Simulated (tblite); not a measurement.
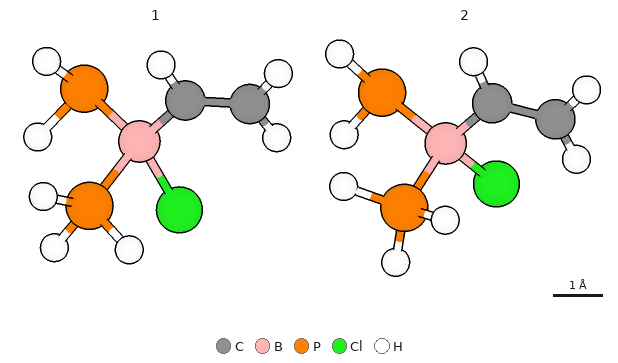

Two geometries of C₂H₈BClP₂, drawn at one scale. One is the start of a relaxation, the other its converged end. A ball-and-stick model, seen at a tilt.

The calculation used GFN2-xTB geometry optimisation, gas phase (tblite 0.8.0). 

Q: Which of the two is the end point?

A: Structure 1 is the relaxed one. An H atom moves most after the best rigid fit: 0.83 Å. By element the largest moves are H 0.83 Å, Cl 0.65 Å, P 0.39 Å, C 0.32 Å, B 0.09 Å. Some distances before and after: Cl–P 3.079 → 2.671 Å, H–P 1.460 → 1.391 Å, B–P 1.902 → 1.957 Å, B–P 1.932 → 1.984 Å. Among the angles between lasting bonds that change: P–B–Cl 109.6° → 88.7°, H–P–H 111.0° → 91.8°, B–P–H 110.8° → 129.7°. Among other motions, groups turn about B–P by about 35°, B–C by about 20°. After 99 geometry steps the energy has fallen by 32.8 kcal/mol. The run took 1.2 s on 1 thread of Arm Neoverse N1 (shared host).
